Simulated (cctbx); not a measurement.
# Bonding in the diffraction of VS

VS in the hexagonal space group P6₃/mmc, a = 3.180 Å and c = 6.125 Å. Static structure factors of the conventional cell, from a PBE density from GPAW (a 450 eV cutoff and 7 × 7 × 3 k-points), are set against those of free spherical atoms at the same places. The geometry is the one relaxed with PBE. The run is spin-polarised and started ferromagnetic. The right panel gives the relative changes of the structure factors for X-rays and for electrons, without the weakest reflections.

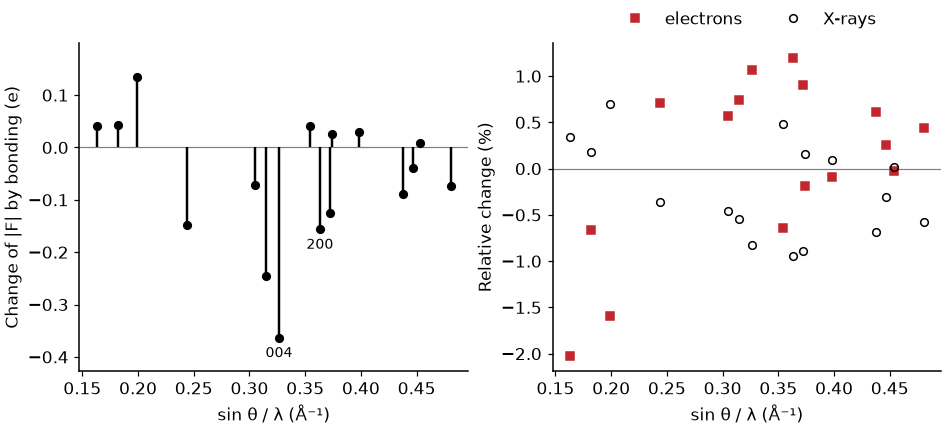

Among the reflections shown the largest change is on 004: |F| goes from 43.92 to 43.56 e, a change of −0.8 %. Electrons feel the nuclei and the electrons together, and at low angles the two nearly cancel, so the same change of density weighs more: for electrons the structure factor of 002 changes by −2.0 %, for X-rays by 0.3 %.

| reflection | d (Å) | free atoms (e) | crystal (e) | change (e) |
| --- | --- | --- | --- | --- |
| 002 | 3.063 | 11.97 | 12.01 | 0.041 |
| 100 | 2.753 | 23.44 | 23.48 | 0.043 |
| 101 | 2.511 | 19.32 | 19.45 | 0.135 |
| 102 | 2.048 | 41.22 | 41.07 | −0.148 |
| 103 | 1.640 | 15.55 | 15.48 | −0.071 |
| 110 | 1.590 | 44.88 | 44.63 | −0.245 |
| 004 | 1.531 | 43.92 | 43.56 | −0.363 |
| 112 | 1.411 | 8.53 | 8.57 | 0.040 |

Whether VS takes this structure at room conditions isn't tested here.

Values given without a source come from calculations.

Measured cost of this study's runs, whether or not they are used above (VS), on shared hosts:

| program | run | level | atoms | k-mesh | cutoff | hardware | wall time |
| --- | --- | --- | --- | --- | --- | --- | --- |
| GPAW | SCF and density | PBE, spin-polarised | 4 | 7×7×3 | 450 eV | 4 MPI ranks of Intel Xeon at 2.70GHz | 28 s |
| cctbx | structure factors | – | – | – | – | 1 thread of Intel Xeon at 2.70GHz | 0.72 s |

Each time is that of one step. Some steps read the files of earlier runs, which need not all be listed here.
